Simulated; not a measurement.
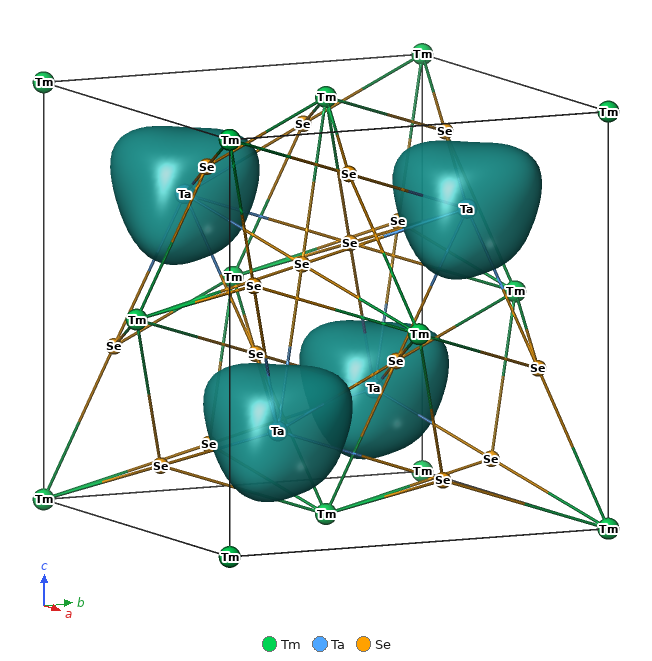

Figure 1: TmTaSe₄. Isosurfaces of the spin density at +0.05 (teal) and −0.05 e/Å³ (pink), seen slightly off an axis. Sticks mark near contacts.

Space group F-43m; a structure generated by program, which may or may not match a known phase; no Hubbard U on the f states and no spin–orbit coupling; spin-polarised.

Level of theory: DFT PBE, scalar-relativistic, plane waves, PAW; 4f electrons in the core of a trivalent norm-conserving potential.

The density is the valence pseudo-density of a pseudopotential calculation; it isn't the true density close to the nuclei.

Where is the spin, and how is it ordered?

The largest spin moments sit on Ta: +1.3 μB (×4) in one cell of 24 atoms, with smaller moments on other sites: Tm (up to +0.16 μB): parallel moments (a ferromagnetic arrangement) in this solution. The cell of the calculation (6 atoms) carries 2.0 μB of net spin moment. Only one sign reaches the isovalue.

Run time: the PBE single point behind this (6 atoms in its input) took 5.9 min of wall time on one thread of Arm Neoverse V1, with a peak memory of 2 GiB. The host was shared, and the program was a development build.
